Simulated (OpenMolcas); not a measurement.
Run report: PH2, single-point calculation

- system: PH2, multiplicity 2
- method: HF/3-21G, UHF (OpenMolcas 26.06)

The geometry comes from this level: GFN2-xTB.

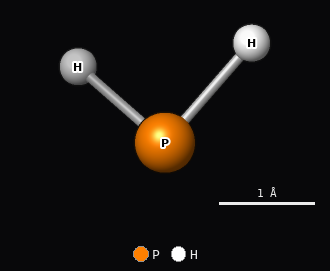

**Figure 1.** The input geometry (ball-and-stick view, seen at an oblique angle).

## Input file
```
* H2P Hartree-Fock

&GATEWAY
 BasLib
 $CurrDir
 Coord
 3
 bohr
 P      0.97220740    -0.57211458     0.47749600
 H      0.21072336     1.94142903     0.32582658
 H     -1.18293076    -1.36933334    -0.80332258
 Basis
 3-21G
 Group
 NoSym

&SEWARD

&SCF
 UHF
 Spin
 2
 Scramble
 0.25
 PrOrbitals
 1 1
```

Command:
```bash
export MOLCAS_MEM=1860
pymolcas step1.inp > step1.log
```

## Log
```
--- Start Module: gateway ---

                                              &GATEWAY

                       available to each process: 1.9 GB of memory, 1 thread

 Basis Set     1 Label: P.3-21G
 Basis set is read from library:.
 basistype.tbl is not found

 Basis Set     2 Label: H.3-21G
 Basis set is read from library:.
 basistype.tbl is not found

++    Symmetry information:
      ---------------------

                    Character Table for C1

                             E
                    a        1  x, y, xy, Rz, z, xz, Ry, yz, Rx, I
--

++    Basis set information:
      ----------------------

      Basis set label: P.3-21G.........

      Electronic valence basis set:
      ------------------
      Associated Effective Charge  15.000000 au
      Associated Actual Charge     15.000000 au
      Nuclear Model: Point charge

      Shell  nPrim  nBasis  Cartesian Spherical Contaminant
         s       9       4        X
         p       6       3        X

      Basis set label: H.3-21G.........

      Electronic valence basis set:
      ------------------
      Associated Effective Charge   1.000000 au
      Associated Actual Charge      1.000000 au
      Nuclear Model: Point charge

      Shell  nPrim  nBasis  Cartesian Spherical Contaminant
         s       3       2        X
--

++    Molecular structure info:
      -------------------------

                    ************************************************
                    **** Cartesian Coordinates / bohr, angstrom ****
                    ************************************************

     Center  Label                x              y              z                     x              y              z
        1      P1               0.972207      -0.572115       0.477496              0.514470      -0.302750       0.252680
        2      H2               0.210723       1.941429       0.325827              0.111510       1.027360       0.172420
        3      H3              -1.182931      -1.369333      -0.803323             -0.625980      -0.724620      -0.425100

                    ***************************************
                    *    InterNuclear Distances / bohr    *
                    ***************************************

               1 P1            2 H2            3 H3
    1 P1       0.000000
    2 H2       2.630734        0.000000
    3 H3       2.630717        3.765421        0.000000

                    *******************************************
                    *    InterNuclear Distances / angstrom    *
                    *******************************************

               1 P1            2 H2            3 H3
    1 P1       0.000000
    2 H2       1.392125        0.000000
    3 H3       1.392116        1.992575        0.000000

                    **************************************
                    *    Valence Bond Angles / degree    *
                    **************************************
                          Atom centers                 Phi
                      2 H2       1 P1       3 H3        91.39
--

            Nuclear Potential Energy             11.66927114 au

--- Stop Module: gateway /rc=_RC_ALL_IS_WELL_ ---

--- Start Module: seward ---

                                              &SEWARD

                       available to each process: 1.9 GB of memory, 1 thread

               SEWARD will generate:
                  Multipole Moment integrals up to order  2
                  Kinetic Energy integrals
                  Nuclear Attraction integrals (point charge)
                  One-Electron Hamiltonian integrals
                  Velocity integrals
                  Orbital angular momentum around (  0.8831  -0.5197   0.4337 )
                  Velocity quadrupole around (  0.8831  -0.5197   0.4337 )
                  Two-Electron Repulsion integrals

                   Integrals are discarded if absolute value <: 1.00E-14
                   Integral cutoff threshold is set to       <: 1.00E-16

            Nuclear Potential Energy             11.66927114 au

      Basis set specifications :
      Symmetry species         a
      Basis functions           17

--- Stop Module: seward /rc=_RC_ALL_IS_WELL_ ---
--- Module seward spent 1 second ---

--- Start Module: scf ---

                                                &SCF

                       available to each process: 1.9 GB of memory, 1 thread

++    Input section:
      --------------

      Header of the integral files:

      Cartesian coordinates in angstrom:
      -----------------------------------------------------
      No.  Label        X            Y            Z
      -----------------------------------------------------
       1   P1         0.51447000  -0.30275000   0.25268000
       2   H2         0.11151000   1.02736000   0.17242000
       3   H3        -0.62598000  -0.72462000  -0.42510000
      -----------------------------------------------------
      Nuclear repulsion energy =   11.66927114
--

++    Orbital specifications:
      -----------------------

      Symmetry species               1
                                     a
      Frozen orbitals                0
      Occupied orbitals alpha        9
      Occupied orbitals beta         8
      Secondary orbitals alpha       8
      Secondary orbitals beta        9
      Deleted orbitals               0
      Total number of orbitals      17
      Number of basis functions     17
--

      Molecular charge                           0.000

++    Optimization specifications:
      ----------------------------

      SCF Algorithm: Conventional USCF
      D(i)-D(i-1) density differences are used
      Number of density matrices in core                 5
      Maximum number of NDDO SCF iterations            400
      Maximum number of HF SCF iterations              400
      Threshold for SCF energy change             1.00E-09
      Threshold for density matrix                1.00E-04
      Threshold for Fock matrix                   1.50E-04
      Threshold for linear dependence             1.00E-09
      Threshold at which DIIS is turned on        1.50E-01
      Maximum depth in the DIIS procedure                5
      Maximum depth in the BFGS Hessian update          30
      Threshold at which QNR/C2DIIS is turned on  7.50E-02
      Threshold for Norm(delta) (QNR/C2DIIS)      1.00E-03
      All orbitals punched on: UHFORB
--

      Input vectors read from INPORB
      Orbital file label: *Guess orbitals
      Start orbitals are scrambled in order to introduce symmetry breaking

++ Convergence information
                               UHF SCF        iterations: Energy and convergence statistics

Iter     Tot. SCF        One-elec.       Two-elec.     Energy      Max Dij or  Max Fij      DNorm      TNorm      AccCon     Time
         Energy          Energy          Energy        Change      Delta Norm                                                in Sec.
   1  -340.047067126  -492.928276721   141.211938455   0.00E+00    8.10E-01*   2.14E-01*    5.55E+00   6.34E+01   None         0.
   2  -339.110027851  -491.301827102   140.522528110   9.37E-01*   1.50E-01*   3.90E-01*    6.43E+00   6.33E+01   EDIIS        0.
   3  -340.112108635  -493.983218817   142.201839041  -1.00E+00*   7.63E-02*   2.15E-02*    9.07E-01   6.36E+01   EDIIS        0.
   4  -340.116316625  -493.842855095   142.057267329  -4.21E-03*   3.15E-02*   1.76E-02*    2.70E-01   6.36E+01   c2DIIS       0.
   5  -340.117572425  -493.879066452   142.092222886  -1.26E-03*   3.16E-02*   5.19E-03*    8.67E-02   6.36E+01   QNRc2DIIS    0.
   6  -340.117791786  -493.859761210   142.072698282  -2.19E-04*   7.55E-02*   3.99E-03*    4.54E-02   6.36E+01   QNRc2DIIS    0.
   7  -340.118010344  -493.865181269   142.077899784  -2.19E-04*   7.26E-03*   1.33E-03*    1.01E-01   6.36E+01   QNRc2DIIS    0.
   8  -340.118019388  -493.861525200   142.074234672  -9.04E-06*   1.33E-02*   9.57E-04*    1.04E-02   6.36E+01   QNRc2DIIS    0.
   9  -340.118027157  -493.863350222   142.076051924  -7.77E-06*   6.42E-04    1.13E-04     2.07E-02   6.36E+01   QNRc2DIIS    0.
  10  -340.118027245  -493.863200832   142.075902445  -8.85E-08*   9.54E-04    6.92E-05     1.00E-03   6.36E+01   QNRc2DIIS    0.
  11  -340.118027309  -493.863071422   142.075772972  -6.37E-08*   1.14E-04    1.79E-05     1.61E-03   6.36E+01   QNRc2DIIS    0.
  12  -340.118027312  -493.863053071   142.075754618  -2.81E-09*   1.77E-04    1.09E-05     1.84E-04   6.36E+01   QNRc2DIIS    0.
  13  -340.118027314  -493.863082793   142.075784338  -2.41E-09*   1.79E-05    2.90E-06     2.74E-04   6.36E+01   QNRc2DIIS    0.
  14  -340.118027314  -493.863079156   142.075780701  -4.96E-11    1.40E-05    1.33E-06     2.42E-05   6.36E+01   QNRc2DIIS    0.

       Convergence after  14 Iterations
--

 *****************************************************************************************************************************
 *                                             SCF/KS-DFT Program, Final results                                             *
 *                                                       Final Results                                                       *
 *****************************************************************************************************************************

::    Total SCF energy                               -340.1180273143
      One-electron energy                            -493.8630791563
      Two-electron energy                             142.0757807012
      Nuclear repulsion energy                         11.6692711409
      Kinetic energy (interpolated)                   339.9702729405
      Virial theorem                                    1.0004346097
      Total spin, S(S+1)                                0.7570271804
      Total spin, S                                     0.5035074391
      Max non-diagonal density matrix element           0.0000104037
      Max non-diagonal Fock matrix element              0.0000015752

      All orbitals with orbital energies smaller than  E(LUMO)+0.5 are printed

++    Molecular orbitals:
      -------------------

      Title: UHF orbitals (alpha)

      Molecular orbitals for symmetry species 1: a

          Orbital            1         2         3         4         5         6         7         8         9        10
          Energy          -79.3914   -7.4657   -5.3595   -5.3478   -5.3456   -0.8820   -0.5294   -0.4287   -0.3787    0.1801
          Occ. No.          1.0000    1.0000    1.0000    1.0000    1.0000    1.0000    1.0000    1.0000    1.0000    0.0000

          Orbital           11        12        13        14        15
          Energy            0.2396    0.5552    0.5964    0.6030    0.6256
          Occ. No.          0.0000    0.0000    0.0000    0.0000    0.0000

--

      All orbitals with orbital energies smaller than  E(LUMO)+0.5 are printed

++    Molecular orbitals:
      -------------------

      Title: UHF orbitals (beta)

      Molecular orbitals for symmetry species 1: a

          Orbital            1         2         3         4         5         6         7         8         9        10
          Energy          -79.3839   -7.4568   -5.3420   -5.3408   -5.3264   -0.8108   -0.5249   -0.3973    0.0350    0.1907
          Occ. No.          1.0000    1.0000    1.0000    1.0000    1.0000    1.0000    1.0000    1.0000    0.0000    0.0000

          Orbital           11
          Energy            0.2653
          Occ. No.          0.0000

--

++    Molecular charges:
      ------------------

      Mulliken charges per centre and basis function type
      ---------------------------------------------------

                            P1                      H2                      H3
                     alpha        beta       alpha        beta       alpha        beta
      1s           2.9617      2.8537      0.4968      0.5879      0.4968      0.5879
      2px          1.6797      1.4334      0.0000      0.0000      0.0000      0.0000
      2pz          1.8903      1.1251      0.0000      0.0000      0.0000      0.0000
      2py          1.4747      1.4119      0.0000      0.0000      0.0000      0.0000
      Total        8.0063      6.8241      0.4968      0.5879      0.4968      0.5879
      Total             14.8304                  1.0848                  1.0848

      Charge            0.1696                 -0.0848                 -0.0848

      Total electronic charge=   17.000000

      Total            charge=   -0.000000
--

++    Molecular orbitals:
      -------------------

      Title: Natural orbitals

      Molecular orbitals for symmetry species 1: a

          Orbital            1         2         3         4         5         6         7         8         9        10
          Energy          -79.3876   -7.4608   -5.3447   -5.3427   -5.3429   -0.4305   -0.5267   -0.8287   -0.1656    0.2969
          Occ. No.          2.0000    2.0000    2.0000    2.0000    2.0000    1.9999    1.9986    1.9980    1.0000    0.0020

          Orbital           11        12        13        14        15        16        17
          Energy            0.2701    0.8256    0.6383    0.6000    1.0842    0.9740    0.6879
          Occ. No.          0.0014    0.0001    0.0000    0.0000    0.0000    0.0000    0.0000

--

++    Molecular properties:
      ---------------------

      Charge (e):
                      =   -0.0000
      Dipole Moment (debye):
      Origin of the operator (angstrom)=    0.4673   -0.2750    0.2295
                   X= -9.1908E-01               Y=  5.4083E-01               Z= -4.5140E-01           Total=  1.1580E+00
      Quadrupole Moment (debye*angstrom):
      Origin of the operator (angstrom)=    0.4673   -0.2750    0.2295
                  XX= -1.5777E+01              XY=  5.7698E-01              XZ= -3.7064E-01              YY= -1.5057E+01
                  YZ=  3.1348E-01              ZZ= -1.5169E+01
      In traceless form (debye*angstrom)
                  XX= -6.6462E-01              XY=  8.6547E-01              XZ= -5.5597E-01              YY=  4.1623E-01
                  YZ=  4.7023E-01              ZZ=  2.4839E-01
--

--- Stop Module: scf /rc=_RC_ALL_IS_WELL_ ---
--- Module scf spent 1 second ---

.##################.
.# Happy landing! #.
.##################.

    Timing: Wall=2.48 User=1.82 System=0.60
```

## Key numbers

```json
{"quantity": "outcome", "value": "converged"}
{"quantity": "total energy", "value": "−340.118027 hartree"}
{"quantity": "basis functions", "value": "17"}
{"quantity": "⟨S²⟩", "value": "0.757"}
{"quantity": "dipole moment", "value": "1.16 debye"}
{"quantity": "hardware", "value": "1 thread of AMD EPYC (Zen 3), 192 GiB of memory available, shared host"}
{"quantity": "wall time", "value": "2.8 s"}
{"quantity": "peak memory", "value": "0.37 GiB"}
```
